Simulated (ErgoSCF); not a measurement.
# One shape, several levels: SnF2 (SMILES [F][Sn][F])

We compute a comparison of 3 runs (HF/STO-3G, HF/3-21G, PBE/3-21G) of SnF2. 

Program for the calculation: ErgoSCF 3.8.

5 further runs of the same task are left out: 2 that didn't finish, 3 set aside as unsound or not needed.

### 1 The structure to begin with

The species is SnF2 (3 atoms), meant as a singlet with charge 0. As SMILES, `[F][Sn][F]`. The shape comes from GFN2-xTB, which is rough for such elements, and wasn't checked as a minimum.

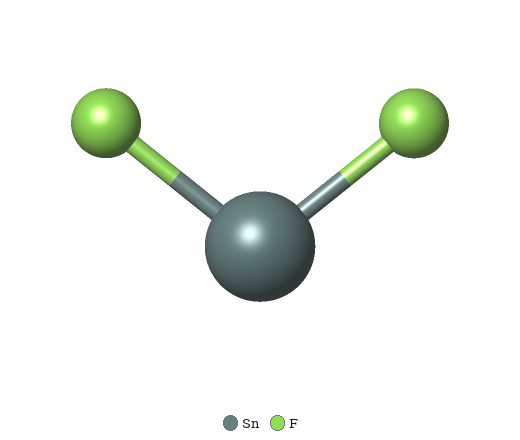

The structure, seen from a chosen angle (tin teal, fluorine green).

### 2 A single-point energy at HF/STO-3G (run 1)

geom.xyz reads:

```xyz
3

Sn     0.005290    -0.007560    -0.865150
F      1.618310    -0.021230     0.443060
F     -1.623610     0.028790     0.422090
```

run.inp reads:

```
set_nthreads(1)
molecule "geom.xyz"
scf.use_diagonalization = 1
scf.max_number_of_iterations = 120
tmpdir = "."
basis = "STO-3G"
scf.output_mulliken_pop = 1
run "HF"
```

The basis set STO-3G is read from a file made from the Basis Set Exchange's data (not shown).

Command:

```bash
ergo run.inp
```

Log:

```text
[...]
INSC SCF_general constructor, number of basis functions: 37
[...]
INSC Energy   1 =      -6439.58550194103
[...]
INDE E_LUMO =          0.15582279159
[...]
INSC Energy  12 =      -6159.31021403191  ( diff      0.000000000003638 )
[...]
RESC CONVERGED after  12 iterations.
RESC FINAL ENERGY:      -6159.31021403191
[...]
INSC SCF: dipole_moment_x [atomic units] =       0.00236727
INSC SCF: dipole_moment_y [atomic units] =      -0.00384769
INSC SCF: dipole_moment_z [atomic units] =      -0.44090676
[...]
```

It took 4.2 s on 1 thread of Arm Neoverse V2, shared host; peak memory 0.26 GiB.

### 3 The energy at HF/3-21G (run 2)

run.inp reads:

```
# HF on F2Sn
set_nthreads(1)
molecule_inline Angstrom
Sn     0.005290    -0.007560    -0.865150
F      1.618310    -0.021230     0.443060
F     -1.623610     0.028790     0.422090
EOF
charge = 0
scf.max_number_of_iterations = 120
scf.output_mulliken_pop = 1
basis = "3-21G"
tmpdir = "."
scf.use_diagonalization = 1
run "HF"
```

The basis set 3-21G is read from a file made from the Basis Set Exchange's data (not shown).

Command:

```bash
ergo < run.inp
```

Log:

```text
[...]
INSC SCF_general constructor, number of basis functions: 49
[...]
INSC Energy   1 =      -5189.80582656650
[...]
INDE E_LUMO =         -0.00831014941
[...]
INSC Energy  18 =      -6194.13547992460  ( diff      0.000000000007276 )
[...]
RESC CONVERGED after  18 iterations.
RESC FINAL ENERGY:      -6194.13547992460
[...]
INSC SCF: dipole_moment_x [atomic units] =       0.00860464
INSC SCF: dipole_moment_y [atomic units] =      -0.01297264
INSC SCF: dipole_moment_z [atomic units] =      -1.48541834
[...]
```

Run time: 6.9 s. Hardware: 1 thread of Arm Neoverse V2, shared host; peak memory 0.26 GiB.

### 4 The energy at PBE/3-21G (run 3)

ergo.in reads:

```
set_nthreads(1)
molecule_inline
Sn   0.00999665  -0.01428633  -1.63489656
F    3.05816268  -0.04011889   0.83726206
F   -3.06817823   0.05440522   0.79763450
EOF
XC.angint = 41
XC.radint = 1e-11
tmpdir = "."
scf.output_mulliken_pop = 1
spin_polarization = 0
basis = "3-21G"
scf.max_number_of_iterations = 120
XC.sparse_mode = 0
scf.use_diagonalization = 1
run "PBE"
```

The basis set 3-21G is read from a file made from the Basis Set Exchange's data (not shown).

Command:

```bash
ergo < ergo.in
```

Log:

```text
[...]
INDF Weighted mixed functional:
[...]
INSC Energy   1 =      -5204.12320778414
[...]
INDE E_LUMO =         -0.11628853526
[...]
INSC Energy  51 =      -6196.73138955290  ( diff      0.000000000019099 )
[...]
RESC CONVERGED after  51 iterations.
RESC FINAL ENERGY:      -6196.73138955290
[...]
INSC SCF: dipole_moment_x [atomic units] =       0.00519562
INSC SCF: dipole_moment_y [atomic units] =      -0.00784704
INSC SCF: dipole_moment_z [atomic units] =      -0.89854797
[...]
```

It took 15 s on 1 thread of Arm Neoverse V2, shared host; peak memory 0.26 GiB.

### 5 The series

```csv
run,level,integration grid,radint,energy (Eh),dipole moment (D),wall time
1,HF/STO-3G,–,–,-6159.310214,1.12,4.2 s
2,HF/3-21G,–,–,-6194.135480,3.78,6.9 s
3,PBE/3-21G,Turbo,1e-11,-6196.731390,2.28,15 s
```

### 6 Outcome

| quantity | value |
| --- | --- |
| run 3: total energy | -6196.73139 Eh |
| run 3: dipole moment | 2.28 D |

The dipole moment (its size) runs from 1.12 D (HF/STO-3G) to 3.78 D (HF/3-21G). In run 1 the basis is minimal, so the values are rough. In runs 1, 2, 3 relativity is left out where basis or elements ask for it. All runs together took 26 s, the longest 15 s.
